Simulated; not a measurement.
# Run report: C2H5NSi, single-point calculation

System: C2H5NSi, SMILES C1=C[SiH2]N1.
Method: RKS rPW86-PBE/def2-TZVPPP.

The geometry comes from this level: PBE0-D4/def2-TZVP.

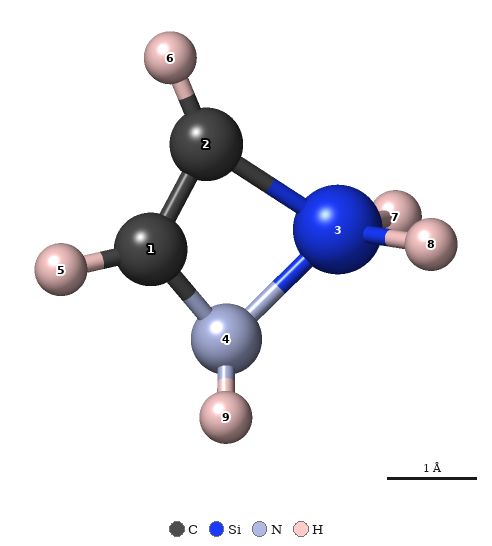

Fig. 1: The structure as given in the input (ball-and-stick view, seen at a tilt; atoms are numbered from 1 in the order of the input). Bond lengths as drawn: C–C 1.35 Å, C–H 1.08 to 1.09 Å, C–N 1.41 Å, C–Si 1.84 Å, H–N 1.01 Å, H–Si 1.49 Å and N–Si 1.78 Å.

## Input
```yaml
crystal:
  periodic: [false, false, false]
  atoms:
    - {symbol: C, position_ang: [-0.514648, 0.890238, -0.358949]}
    - {symbol: C, position_ang: [0.773490, 0.906186, 0.050203]}
    - {symbol: Si, position_ang: [0.586057, -0.905423, 0.277417]}
    - {symbol: N, position_ang: [-0.963464, -0.442645, -0.454470]}
    - {symbol: H, position_ang: [-1.168221, 1.718492, -0.631674]}
    - {symbol: H, position_ang: [1.443325, 1.746520, 0.111608]}
    - {symbol: H, position_ang: [1.381098, -1.881693, -0.512568]}
    - {symbol: H, position_ang: [0.455674, -1.420866, 1.666230]}
    - {symbol: H, position_ang: [-1.904912, -0.657009, -0.165095]}
basis:
  gaussian: {orbitals: def2-TZVPPP}
hamiltonian: {xc: {name: rPW86-PBE}}
scf: {lower_state_search: light}
output: {forces: true}
```

Machine: 2 threads of Arm Neoverse N1, 23 GiB of memory available, shared host.

Launched with:
```bash
dft run in.yaml --threads 2 --pin off --events-out ev --progress --plain --max-ram 4352MiB
```

## Log
```
Error: [file] can't be read: No such file or directory (os error 2)
```

## What the run reported

- outcome: refused by the program

## What went wrong

This input holds a deliberate fault: basis. The program refused the input: “[file] can't be read: No such file or directory (os error 2)”

The run behind this (9 atoms in its input) lasted 0.05 s of wall time on 2 threads of Arm Neoverse N1. The machine was shared, so the time is rough. The program was a development build.
